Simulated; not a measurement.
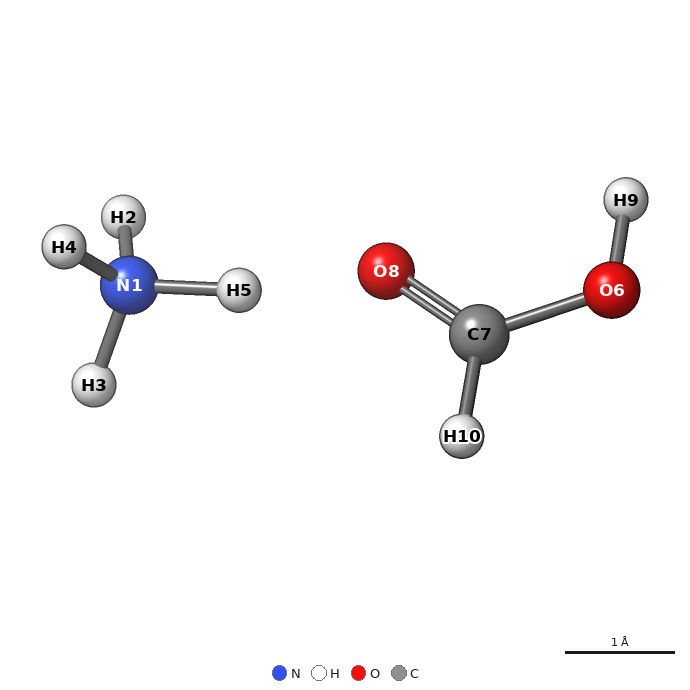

(Drawn from a calculation with the program.)

Numbered structure. The species has charge +1 and is a spin singlet. Geometry: a pair of rigid molecules at a changed separation.

What is the geometry at O6?

O6 has 2 neighbours (C7 at 1.30, H9 at 0.97 Å); the arrangement is bent.

What is the geometry at C7?

C7 has 3 neighbours (O6 at 1.30, O8 at 1.22, H10 at 1.10 Å); the arrangement is trigonal planar.

How are the neighbours of atom 1 arranged?

N1 has 4 neighbours (H2 at 1.02, H3 at 1.02, H4 at 1.02, H5 at 1.07 Å); the arrangement is tetrahedral.

Cost: the PBE-D4/def2-TZVPPD run behind this (10 atoms in its input) needed 1.5 s of wall time on 4 threads of AMD EPYC 7R43. The host was shared, so the time is rough. The program was a development build.
